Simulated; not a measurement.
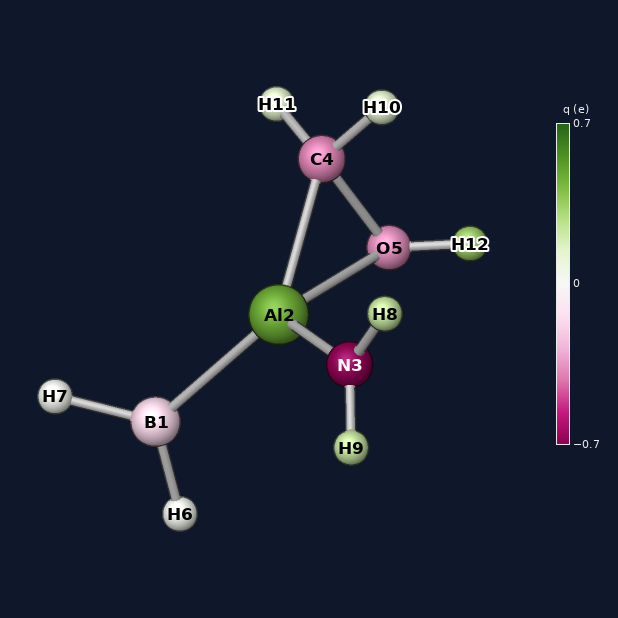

Atoms are coloured by their Mulliken charges. Computed geometry: PBE0-D4/def2-TZVP optimisation. No frequency run is at hand to confirm it as a minimum. Properties computed with RKS PBE0-D4/def2-TZVP.

Question: Which atom carries the highest charge (most positive or least negative)?

Answer: Al2 (0.46 e).

Question: And the lowest?

Answer: N3 (−0.68 e).

List the Mulliken charges.

```
atom  value (e)
  B1      −0.15
 Al2       0.46
  N3      −0.68
  C4      −0.38
  O5      −0.36
  H6       0.02
  H7       0.02
  H8       0.23
  H9       0.23
 H10       0.14
 H11       0.14
 H12       0.33
```

Mulliken values depend strongly on the basis set and can even reverse the polarity of a bond.

The PBE0-D4/def2-TZVP relaxation behind this (12 atoms in its input) took 3.4 min of wall time on 4 threads of Arm Neoverse V1. The host was shared, and the program was a development build.
